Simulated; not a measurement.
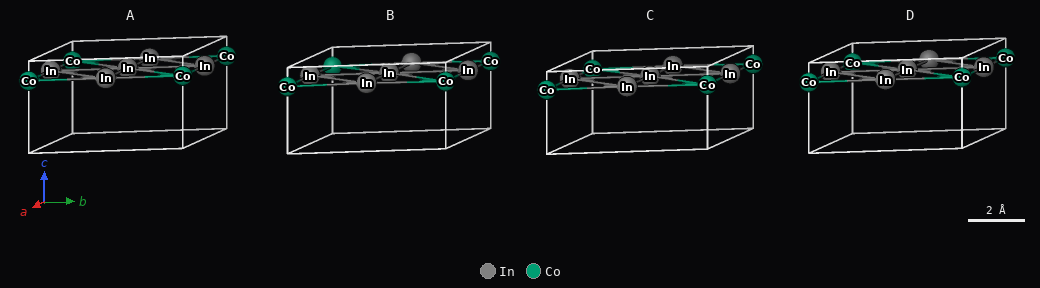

4 geometries from one relaxation of crystalline In3Co (a generated structure, set up in P6mm) (coarse preliminary run), in shuffled order. A ball-and-stick model of the cell of the calculation, seen slightly off an axis.

These are results of DFT PBE, scalar-relativistic, plane waves, PAW, not measurements. Set-up: plane-wave cutoff 420 eV; k-point mesh 3 × 3 × 6; occupations gaussian; smearing width 0.1 eV; collinear spin; cell and atoms relaxed; force threshold 0.04 eV/Å; at most 70 steps.

Order the frames from highest to lowest energy.

Answer. C, B, D, A. They are steps 0, 1, 2, 7, at +57.1 meV per atom, +22.1 meV per atom, +4.6 meV per atom relative to the last. The largest move relative to the cell is that of the Co atom, 0.025 Å along +c. By element the largest moves are Co 0.025 Å, In 0.008 Å. Cell: a = b 5.957 → 5.709 Å (−4.2 %), c 2.992 → 3.346 Å (+11.8 %). Volume +2.7 %. Near-neighbour distances that change, for instance: In–In 2.992 → 3.346 Å, Co–Co 2.992 → 3.346 Å, Co–In 2.978 → 2.855 Å, In–In 2.978 → 2.855 Å. The space group (tolerance 0.01 Å) goes from P6mm (No. 183) to P6/mmm (No. 191). The energy falls by 57.1 meV per atom in 5 accepted moves (7 points after the start). Largest force component: 0.0021 eV/Å at the start, 0.0003 eV/Å at the end. The pressure goes from 0.08 to 0.05 GPa. The SCF was repeated twice at an unchanged geometry on a basis and grid sized afresh for the cell, which shifted the energy by 1.6 meV per atom at most. The run took 14 s on 4 threads of Intel(R) Xeon(R) 6975P-C (Granite Rapids), on a shared host, peak memory 0.49 GiB.
